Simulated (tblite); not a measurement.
## Nudged elastic band of C4H6ClGeN

- system: C4H6ClGeN
- method: GFN2-xTB climbing-image nudged elastic band, gas phase (tblite 0.8.0)

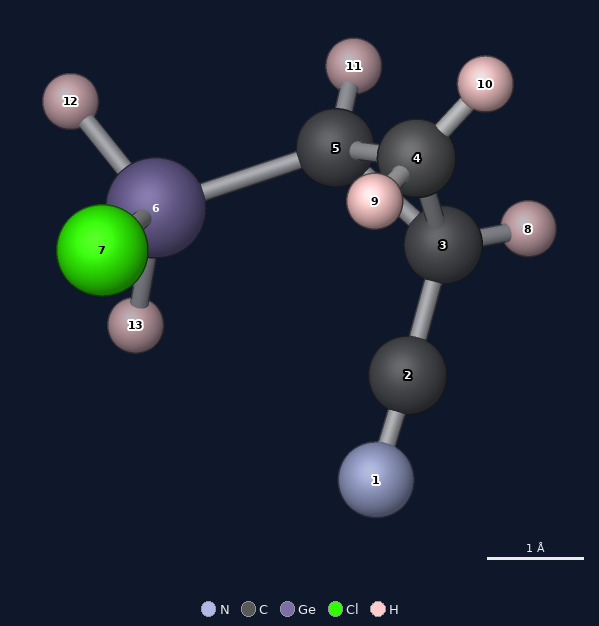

The input geometry (ball-and-stick view, seen on its broad side; atoms are numbered from 1 in the order of the input). Sticks mark near contacts. Bond lengths as drawn: Cl–Ge 2.09 Å, C–C 1.42 to 1.52 Å, C–Ge 1.98 Å, C–H 1.08 Å, C–N 1.15 Å and Ge–H 1.51 Å.

### Input file
```
{"job": {"kind": "neb", "xc": "GFN2-xTB", "basis": "xTB", "atoms": [3, 4, 5, 6], "turn": 120}, "charge": 0, "multiplicity": 1}
N     -0.195874     2.502291    -1.171544
C     -0.666980     1.503923    -0.865861
C     -1.212130     0.251172    -0.481779
C     -1.094870    -0.152653     0.959783
C     -0.230894    -0.825026    -0.057977
Ge     1.713568    -0.456363    -0.135798
Cl     2.266688     0.655510     1.548814
H     -2.098822    -0.036999    -1.036090
H     -0.628228     0.553019     1.634216
H     -1.918171    -0.700398     1.395474
H     -0.515638    -1.833989    -0.332550
H      2.463430    -1.770713    -0.105774
H      2.113533     0.310713    -1.368641
```

The first line tells a small driver script what to run in tblite; the rest is the geometry in Å.

Launched with:
```bash
OMP_NUM_THREADS=1 python <driver script> task.json out
```

### Output
```
image   E - E0 / eV
  0      -0.0000
  1       0.0037
  2       0.0103
  3       0.0165
  4       0.0204
  5       0.0212
  6       0.0191
  7       0.0150
  8       0.0087
```

### Key numbers

| quantity | value |
| --- | --- |
| outcome | converged |
| forward barrier | 0.021 eV |
| hardware | 1 CPU thread, shared host |
| wall time | 10 s |
| peak memory | 0.18 GiB |

Hardware used: one thread of AMD EPYC. The machine was shared with other jobs.
